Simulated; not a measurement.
```yaml
atoms:
  - { symbol: Ga, position_ang: [0.0677, -0.2437, -0.0726] }
  - { symbol: Cl, position_ang: [-0.1506, -0.5373, 2.1191] }
  - { symbol: H, position_ang: [1.4379, 0.0584, -0.7070] }
  - { symbol: O, position_ang: [-1.4265, -0.5451, -0.9735] }
  - { symbol: H, position_ang: [-2.1913, -0.7420, -0.4205] }
  - { symbol: Br, position_ang: [-0.2730, 3.1449, 1.1409] }
  - { symbol: H, position_ang: [-0.2477, 2.0284, 2.1438] }
```

Not at a stationary point (largest force 1.5 eV/Å).

These are results of an electronic-structure code, RKS PBE0-D4/def2-SVP, not measurements.

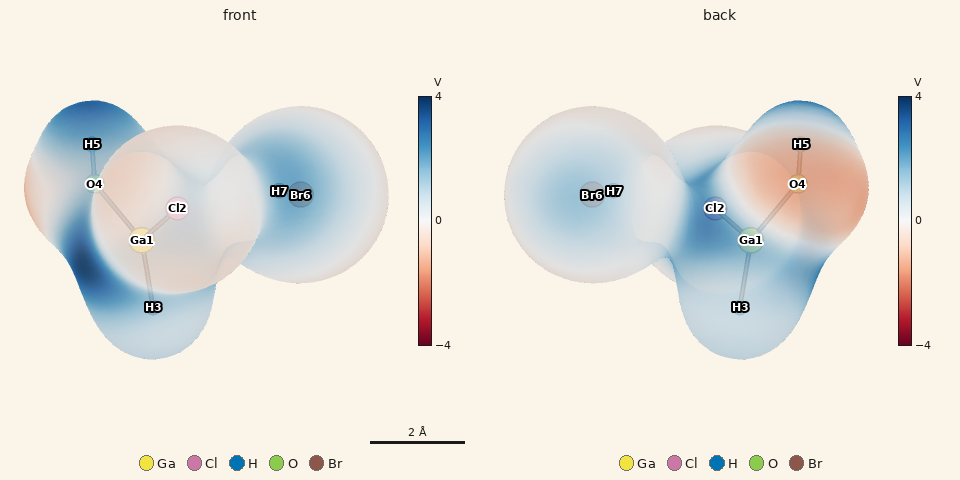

ClGaH₂O···HBr. The electrostatic potential painted on the density surface at 0.004 e/bohr³, seen from the front and from behind; red is negative and blue positive.

**Where is the surface potential most negative and most positive?**

The most negative region (about −1.6 V, or −37 kcal/mol for a unit charge) lies over O4, the most positive (about +3.8 V, or +88 kcal/mol for a unit charge) over Ga1. Br6 shows a σ-hole: about +1.4 V, or +32 kcal/mol for a unit charge at the tip opposite its bond, against about −0.1 V on its flanks. O4 is a likely acceptor of a hydrogen bond.

The PBE0-D4/def2-SVP relaxation behind this (7 atoms in its input) took 13 s on 4 threads of Intel Xeon Platinum 8488C (Sapphire Rapids), with a peak memory of 0.31 GiB. Launch command: `dft run input.yaml --threads 4 --pin off --max-ram 5120MiB --backend cpu --events-out ev --progress --plain --runs-dir out`. The host was shared with other jobs. The program was a development build.
